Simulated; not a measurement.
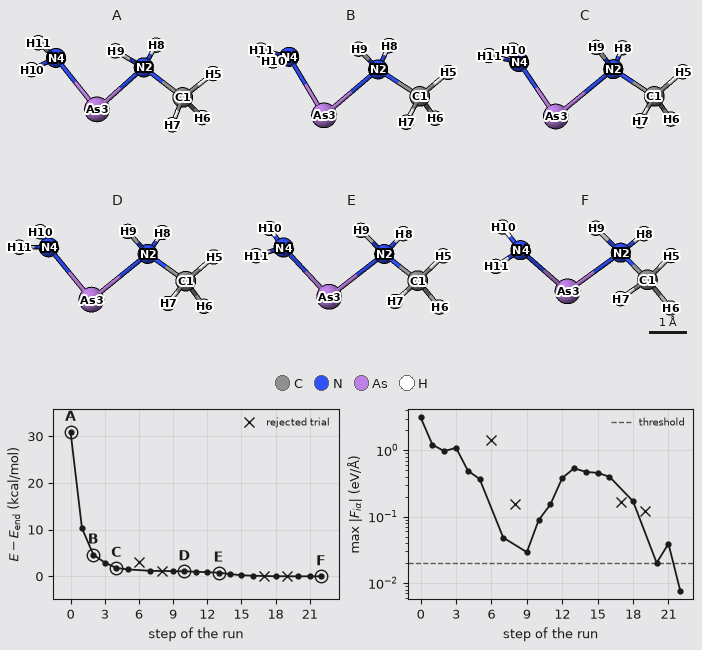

Frames of a relaxation of CH7AsN2, marked on the history of the run. Style: ball-and-stick. Shown at a tilt.

The run was meant to prepare an end point of a later path (hydrogen shift) calculation, from a guessed geometry; whether the relaxed structure still is that end point isn't judged here.

Computed with RKS r2SCAN-D4/def2-SVP. Set-up: no spin polarisation; force threshold 0.02 eV/Å; at most 50 steps.

**What happens along the run?**

The atom that moves furthest after the best rigid fit is H11 (1.14 Å). Largest moves by element: H 1.14 Å, As 0.79 Å, N 0.56 Å, C 0.15 Å. Among the contacts that change: C1–As3 2.689 → 3.088 Å, N2–As3 1.900 → 2.118 Å, C1–H6 1.161 → 1.099 Å, C1–N2 1.418 → 1.467 Å. Bond angles that change, for instance: C1–N2–H9 129.4° → 112.7°, C1–N2–As3 107.4° → 117.8°, N2–C1–H7 114.9° → 108.1°. Among other motions, groups turn about N2–As3 by about 60°, As3–N4 by about 45°. The energy falls by 31.0 kcal/mol in 18 accepted moves (22 points after the start). Largest force component: 3.1 eV/Å at the start, 0.0076 eV/Å at the end. The line search rejected the trial steps at points 6, 8, 17, 19 of the run, counted from 0. From step 0 to 2: H11 moves most (0.37 Å), energy −26.3 kcal/mol. From step 2 to 4: H10 moves most (0.33 Å), energy −2.84 kcal/mol. From step 4 to 10: As and H atoms move most (0.23 Å), energy −0.74 kcal/mol. From step 10 to 13: As and H atoms move most (0.28 Å), energy −0.28 kcal/mol. From step 13 to 22: H atoms move most (0.31 Å), energy −0.79 kcal/mol.

```csv
step,"E − E(0), kcal/mol","largest force component, eV/Å",note
0,0.00,3.1171,
1,-20.64,1.2090,
2,-26.31,0.9686,
3,-28.01,1.0872,
4,-29.15,0.4934,
5,-29.47,0.3683,
6,-27.97,1.4190,rejected
7,-29.78,0.0483,
8,-29.76,0.1545,rejected
9,-29.84,0.0292,
10,-29.89,0.0886,
11,-29.98,0.1533,
12,-30.07,0.3817,
13,-30.17,0.5341,
14,-30.47,0.4721,
15,-30.72,0.4555,
16,-30.83,0.3989,
17,-30.81,0.1669,rejected
18,-30.94,0.1704,
19,-30.93,0.1201,rejected
20,-30.96,0.0201,
21,-30.96,0.0392,
22,-30.96,0.0076,
```

The r2SCAN-D4/def2-SVP relaxation behind this (11 atoms in its input) took 52 s of wall time on 2 threads of Intel Xeon Platinum 8488C (Sapphire Rapids), with a peak memory of 0.21 GiB. Launch command: `dft run input.yaml --threads 2 --pin off --max-ram 3072MiB --backend cpu --events-out ev --progress --plain --runs-dir out`. The host was shared with other jobs. The program was a development build.
